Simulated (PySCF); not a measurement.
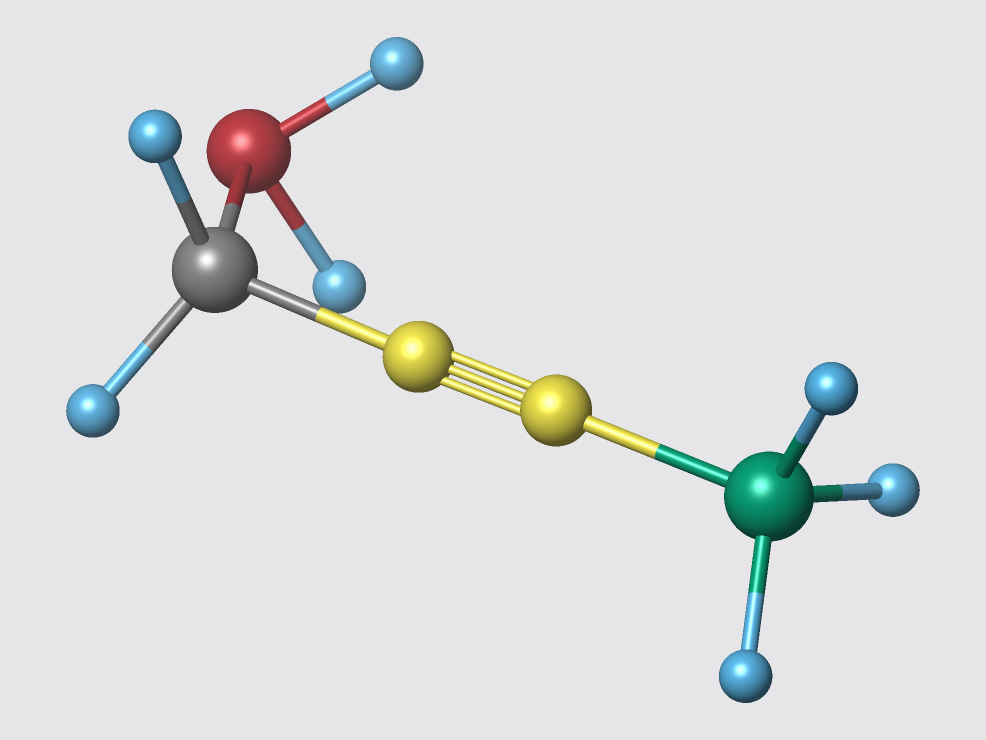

Ball-and-stick drawing of a structure. Colours: phosphorus red, silicon grey, carbon yellow, germanium teal, hydrogen blue.

The computed structure is the end point of a GFN2-xTB optimisation. No frequency run is at hand to confirm it as a minimum.

Description:

The molecule is C2H7GePSi. As SMILES it reads `P[SiH2]C#[C][GeH3]`. Among its groups: alkyne, Si–H bond. Coordination: 1 P trigonal pyramidal; 1 Si tetrahedral; 2 C linear; 1 Ge tetrahedral.

The TDDFT CAM-B3LYP/def2-SVPD run behind this (12 atoms in its input) took 35 s on one thread (processor not recorded).
